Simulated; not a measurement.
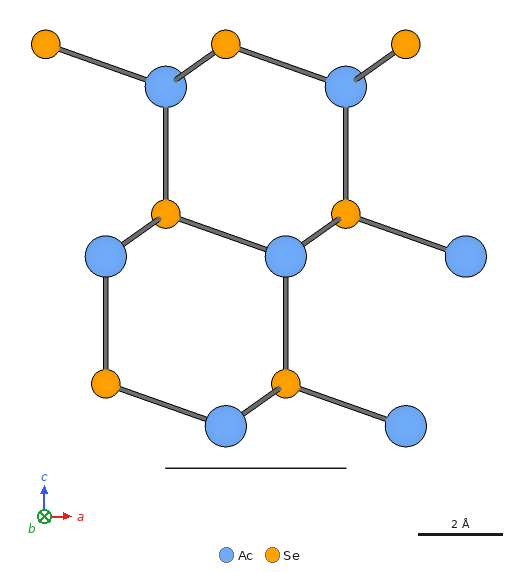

This is the input geometry for a relaxation of a slab of composition AcSe (cut from the F-43m phase). The picture is a ball-and-stick view of the cell of the calculation, outlined in the plane, without the vacuum, seen along the b axis.

The slab is the (1 1 1) face of AcSe.

All numbers below come from an electronic-structure code, DFT PBE, scalar-relativistic, plane waves, PAW.

The input:
```yaml
crystal:
  lattice:
    - [4.9691217769, 0.0, 0.0]
    - [-2.4845608885, 4.3033856933, 0.0]
    - [0.0, 0.0, 24.1288596174]
  atoms:
    - { symbol: Ac, position: [0.3333333333, 0.6666666667, 0.310831101] }
    - { symbol: Se, position: [0.6666666667, 0.3333333333, 0.3528686341] }
    - { symbol: Ac, position: [0.6666666667, 0.3333333333, 0.4789812334] }
    - { symbol: Se, position: [0.0, 0.0, 0.5210187666] }
    - { symbol: Ac, position: [0.0, 0.0, 0.6471313659] }
    - { symbol: Se, position: [0.3333333333, 0.6666666667, 0.689168899] }
basis:
  ecutwfc: 600
  ecutrho_ratio: 5
kpoints:
  mp_grid: { grid: [9, 9, 1] }
hamiltonian:
  xc: pbe
scf:
  occupations: { method: gaussian, width: 0.1 }
output:
  forces: true
  eigenvalues: true
  write_density: true
  write_potential: true
  elf: true
  volumetric_format: npy
relax:
  adjacent_minimum: "off"
  f_tol: 0.02
  max_steps: 60
efield:
  axis: 3
  dipole_correction: true
  ramp_width: 0.04
```

Command:
```bash
dft run input.yaml --threads 2 --pin off --max-ram 4096MiB --backend cpu --events-out ev --progress --plain --runs-dir out
```

**What does the optimiser find from here?**

The energy falls by 0.141 eV per cell of the calculation in 4 accepted moves (5 points after the start). Largest force component: 0.45 eV/Å at the start, 0.0064 eV/Å at the end. 1 step only repeated the SCF at the same geometry. Ac1 moves most relative to the structure's centre: 0.35 Å along the normal (+c). Largest moves by element: Ac 0.35 Å, Se 0.20 Å. The lattice vectors keep their values. Near-neighbour distances that change, for instance: Ac1–Se2 3.043 → 2.907 Å, Se2–Ac3 3.043 → 3.120 Å, Ac3–Se4 3.043 → 3.102 Å, Ac5–Se6 3.043 → 3.005 Å. Among the angles between lasting bonds that change: Ac1–Se2–Ac3 109.5° → 99.3°, Ac1–Se2–Ac1 109.5° → 117.5°, Se2–Ac1–Se2 109.5° → 117.5°. Cost: 6.3 min on 2 threads of Arm Neoverse V1 (shared host), peak memory 2 GiB.

History of the run:

```
step  E − E(0), meV/atom  largest force component, eV/Å                         note
   0                0.00                         0.4481                             
   1              -18.07                         0.3201                             
   2              -22.94                         0.1158                             
   3              -23.23                         0.0649                             
   4              -23.45                         0.0064                             
   5              -23.45                         0.0064  same geometry, SCF repeated
```

Final geometry:

```xyz
6
Lattice="4.9691 0.0000 0.0000 -2.4846 4.3034 0.0000 0.0000 0.0000 24.1289" Properties=species:S:1:pos:R:3 pbc="T T T"
Ac    0.0000    2.8689    7.8465
Se    2.4846    1.4345    8.3149
Ac    2.4846    1.4345   11.4349
Se    0.0000    0.0000   12.6151
Ac    0.0000    0.0000   15.6402
Se    0.0000    2.8689   16.5350
```

The end point in the same view:

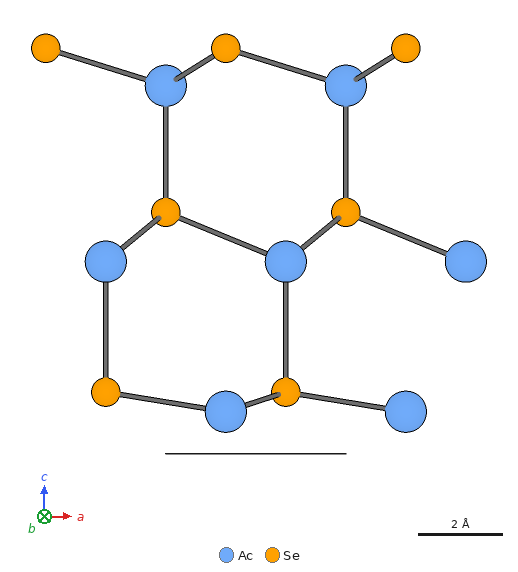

Limits of the set-up: the cell has an odd number of electrons but was run without spin polarisation.
